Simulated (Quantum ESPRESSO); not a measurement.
# The band structure of MoS₂

A single layer of MoS₂ with a hexagonal cell, 3.1 Å from its lowest to its highest nuclei; a = 3.185 Å in the plane. The bands below were computed with PBE in Quantum ESPRESSO (a plane-wave cutoff of 980 eV). Dots are the computed points. Zero is the top of the valence band.

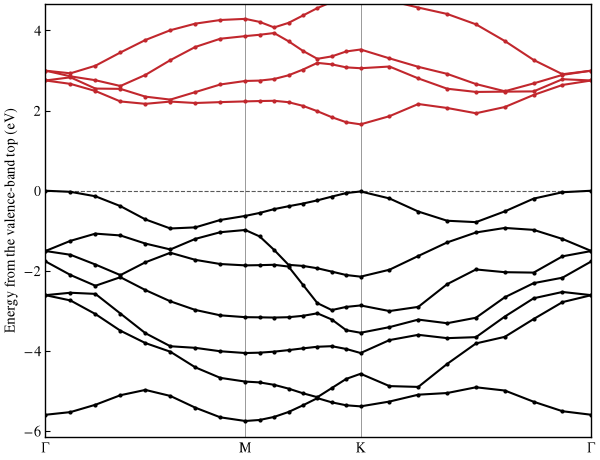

Along this path the valence-band top lies at Γ and the conduction-band bottom at K. The gap between them is 1.66 eV and indirect; the smallest vertical gap is 1.68 eV, at K. The top valence bands (7 of them) reach down to −5.7 eV. Gaps from PBE tend to fall short of measured ones, often by a third or more. Spin–orbit coupling isn't included.

| point | highest filled (eV) | lowest empty (eV) | difference (eV) |
| --- | --- | --- | --- |
| Γ | 0.00 | 2.75 | 2.75 |
| M | −0.63 | 2.23 | 2.86 |
| K | −0.02 | 1.66 | 1.68 |

Measured cost of this study's runs, whether or not they are used above (Quantum ESPRESSO's pw.x, PBE, MoS2, 3 atoms, cutoff 72 Ry), all on 4 MPI ranks of Arm Neoverse V1, shared host:

| run | k-mesh | wall time |
| --- | --- | --- |
| SCF | 12×12×1 | 23 s |
| bands at fixed density | – | 10 s |

Each time is that of one step. Some steps read the files of earlier runs, which need not all be listed here.

[This study's Quantum ESPRESSO runs used version 7.5.]
